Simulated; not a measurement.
A series of calculations on CH6BBr

### Relaxation

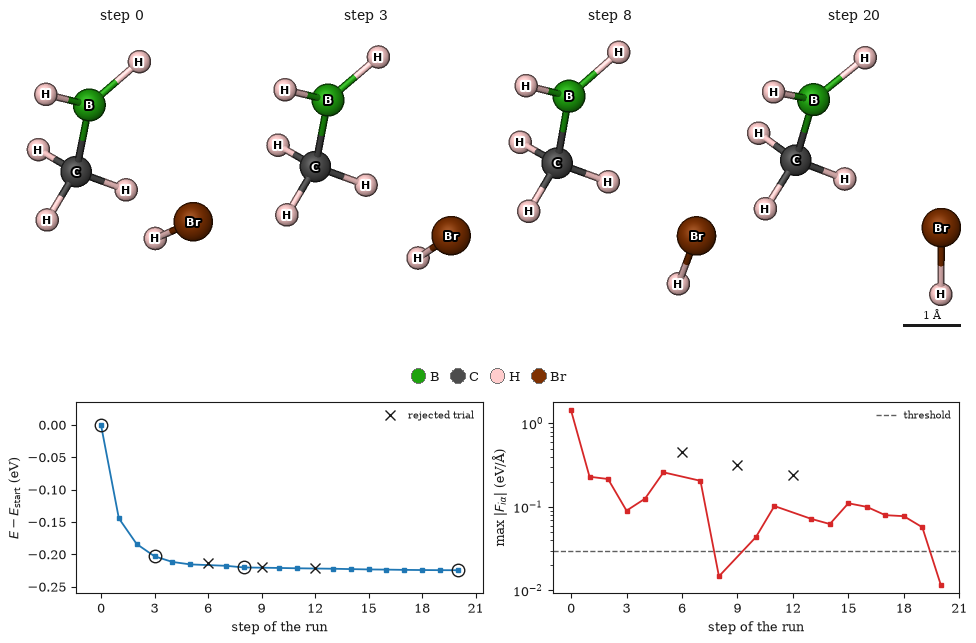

Frames of a relaxation of CH6BBr, marked on the history of the run. Style: ball-and-stick. Shown from a free direction.

The run was meant to prepare an end point of a later path (reaction) calculation, from a guessed geometry; whether the relaxed structure still is that end point isn't judged here.

These are results of RHF/def2-mTZVP, not measurements.

Input file:
```yaml
crystal:
  periodic: [false, false, false]
  atoms:
    - { symbol: B, position_ang: [0.019283, 0.147326, 0.229105] }
    - { symbol: C, position_ang: [0.034732, 0.252371, 1.815116] }
    - { symbol: H, position_ang: [-0.899902, -0.012127, 2.296556] }
    - { symbol: H, position_ang: [0.855319, -0.274942, 2.288302] }
    - { symbol: H, position_ang: [0.196723, 1.304435, 2.04998] }
    - { symbol: H, position_ang: [1.035891, 0.045747, -0.373831] }
    - { symbol: H, position_ang: [-0.992385, 0.267441, -0.378838] }
    - { symbol: Br, position_ang: [-0.396309, -3.04766, 0.62703] }
    - { symbol: H, position_ang: [-0.310951, -2.041891, 1.728881] }
basis:
  gaussian: { orbitals: def2-mTZVP }
hamiltonian:
  xc: hf
relax:
  f_tol: 0.03
  max_steps: 50
```

Command:
```bash
dft run input.yaml --threads 1 --pin off --max-ram 2048MiB --backend cpu --events-out ev --progress --plain --runs-dir out
```

Question: What happens along the run?

Answer: The largest move after the best rigid fit is that of H9, 1.63 Å. By element the largest moves are H 1.63 Å, Br 0.48 Å, C 0.37 Å, B 0.23 Å. Near-neighbour distances that change, for instance: Br8–H9 1.494 → 1.420 Å, B1–C2 1.590 → 1.570 Å. The energy falls by 0.224 eV in 17 accepted moves (20 points after the start). The largest force component goes from 1.4 to 0.012 eV/Å. The line search rejected the trial steps at points 6, 9, 12 of the run, counted from 0. The forces were under the threshold at step 8 (counted from 0), but the run went on from there. From step 0 to 3: H9 moves most (0.57 Å), energy −0.203 eV. From step 3 to 8: H9 moves most (0.57 Å), energy −0.017 eV. From step 8 to 20: H9 moves most (0.54 Å), energy −0.004 eV.

```
step  E − E(0), eV  largest force component, eV/Å      note
   0        0.0000                         1.4320          
   1       -0.1441                         0.2303          
   2       -0.1838                         0.2163          
   3       -0.2028                         0.0903          
   4       -0.2115                         0.1257          
   5       -0.2153                         0.2601          
   6       -0.2126                         0.4593  rejected
   7       -0.2175                         0.2058          
   8       -0.2200                         0.0148          
   9       -0.2192                         0.3174  rejected
  10       -0.2208                         0.0436          
  11       -0.2213                         0.1027          
  12       -0.2211                         0.2398  rejected
  13       -0.2220                         0.0720          
  14       -0.2226                         0.0625          
  15       -0.2231                         0.1108          
  16       -0.2234                         0.1004          
  17       -0.2238                         0.0798          
  18       -0.2240                         0.0776          
  19       -0.2242                         0.0572          
  20       -0.2243                         0.0117
```

Limits of the set-up: Hartree-Fock leaves out electron correlation.

### Relaxation

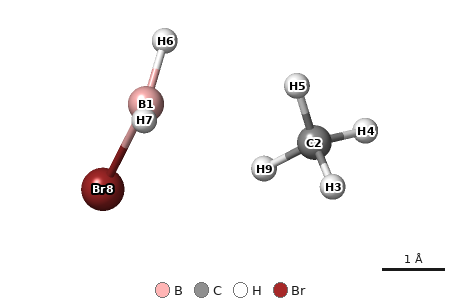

Starting structure of CH6BBr. A ball-and-stick model, seen from a free direction.

The run was meant to prepare an end point of a later path (reaction) calculation, from a guessed geometry; whether the relaxed structure still is that end point isn't judged here.

The calculation used an electronic-structure code, RHF/def2-mTZVP.

Input
```yaml
crystal:
  periodic: [false, false, false]
  atoms:
    - { symbol: B, position_ang: [-0.061354, -0.491316, -0.389133] }
    - { symbol: C, position_ang: [-0.023393, -0.085231, 2.394154] }
    - { symbol: H, position_ang: [-0.985169, 0.057704, 2.867192] }
    - { symbol: H, position_ang: [0.738542, -0.20937, 3.152211] }
    - { symbol: H, position_ang: [0.214107, 0.781449, 1.794957] }
    - { symbol: H, position_ang: [1.031114, -0.0698, -0.414192] }
    - { symbol: H, position_ang: [-1.050753, 0.13878, -0.395642] }
    - { symbol: Br, position_ang: [-0.260328, -2.480502, -0.522576] }
    - { symbol: H, position_ang: [-0.060365, -1.001015, 1.79533] }
basis:
  gaussian: { orbitals: def2-mTZVP }
hamiltonian:
  xc: hf
relax:
  f_tol: 0.03
  max_steps: 50
output:
  orbitals: {}
```

Command:
```bash
dft run input.yaml --threads 1 --pin off --max-ram 2048MiB --backend cpu --events-out ev --progress --plain --runs-dir out
```

Question: Where does the relaxation end?

Answer: The largest moves after the best rigid fit, 0.94 Å, are those of B1, H4 and H9. Largest moves by element: H 0.94 Å, B 0.94 Å, Br 0.89 Å, C 0.73 Å. Near-neighbour distances that change, for instance: B1–Br8 2.004 → 1.918 Å, C2–H9 1.095 → 1.082 Å. Bond angles that change, for instance: H5–C2–H9 112.0° → 109.6°, H6–B1–H7 126.4° → 124.1°. The energy falls by 26.6 kJ/mol in 12 accepted moves (13 points after the start). Largest force component: 1.1 eV/Å at the start, 0.022 eV/Å at the end. The line search rejected the trial step at point 9 of the run, counted from 0. The forces were under the threshold at step 5 (counted from 0), but the run went on from there.

Step by step:

```
step  E − E(0), kJ/mol  largest force component, eV/Å      note
   0              0.00                         1.1321          
   1            -15.49                         0.5043          
   2            -23.04                         0.1964          
   3            -24.83                         0.2696          
   4            -24.84                         0.4812          
   5            -26.15                         0.0211          
   6            -26.33                         0.0356          
   7            -26.40                         0.0046          
   8            -26.54                         0.0365          
   9            -25.72                         0.4125  rejected
  10            -26.58                         0.0477          
  11            -26.60                         0.0300          
  12            -26.61                         0.0213          
  13            -26.61                         0.0218
```

The structure at the end:

```xyz
9

B    -0.1415   -0.6655   -1.3048
C     0.0360    0.0227    3.1090
H    -1.0076    0.2179    3.3176
H     0.6081    0.1075    4.0236
H     0.4015    0.7440    2.3894
H     0.9410   -0.2088   -1.3158
H    -1.1252   -0.0269   -1.2347
Br   -0.3132   -2.5732   -1.4105
H     0.1435   -0.9769    2.7085
```

After the run, drawn alike:

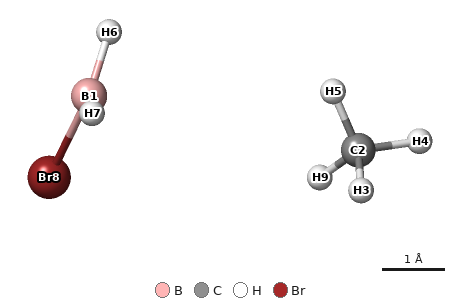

Limits of the set-up: the start holds two separate molecules, 2.2 Å apart at their closest, whose relative position is a soft coordinate and is computed without a dispersion correction; Hartree-Fock leaves out electron correlation.

### Path

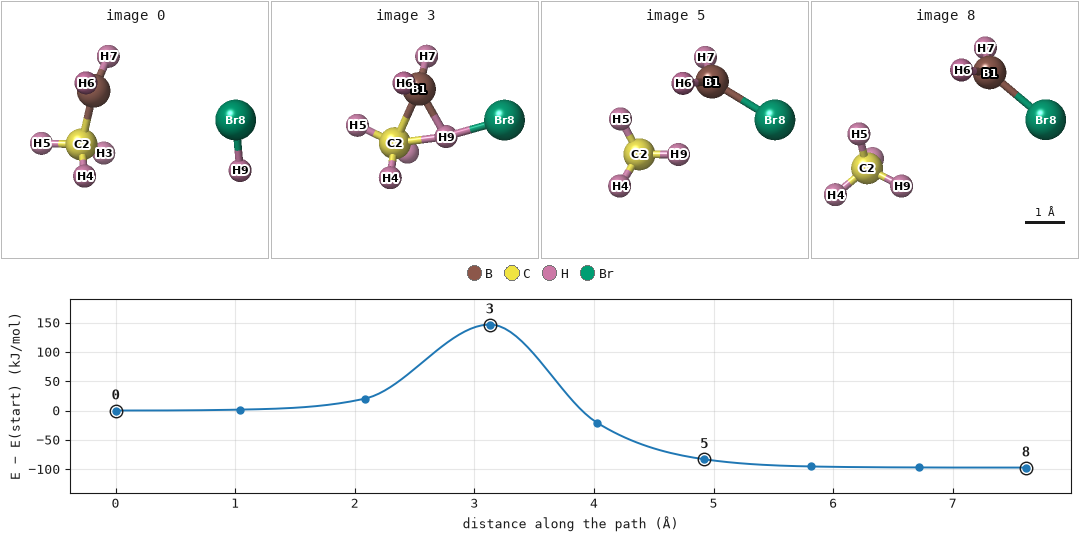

A nudged-elastic-band calculation for CH6BBr, made up at the start of CH$_{5}$B and HBr. Images are numbered from 0 (start) to 8 (end). A ball-and-stick model, seen at a tilt.

These are results of RHF/def2-mTZVP, not measurements. Settings: 7 movable images; climbing image; force threshold 0.05 eV/Å; iteration limit 60; starting path through a guess of the saddle point.

Q: What happens along the path, and what is the barrier?

A: Breaking: B1–C2 (1.57 → 1.72 at the top → 4.47 Å), Br8–H9 (1.42 → 1.71 at the top → 4.44 Å). Forming: B1–Br8 (3.89 → 2.41 at the top → 1.92 Å), C2–H9 (4.32 → 1.44 at the top → 1.08 Å). The energy climbs by 146.8 kJ/mol to image 3 and then falls by 244.1 kJ/mol, so the end point sits at −97.3 kJ/mol. The band converged in 16 iterations. The largest component of the band force went from 10 to 0.047 eV/Å. The climbing image converged on the top of the path. Its vibrational analysis gives one imaginary mode (1428i cm⁻¹), as a transition state must have.

Limits of the set-up: the start holds two separate molecules, 3.9 Å apart at their closest, whose relative position is a soft coordinate and is computed without a dispersion correction; Hartree-Fock leaves out electron correlation.

Cost: 3 min on 1 thread of Arm Neoverse V2 (shared host), peak memory 0.17 GiB.
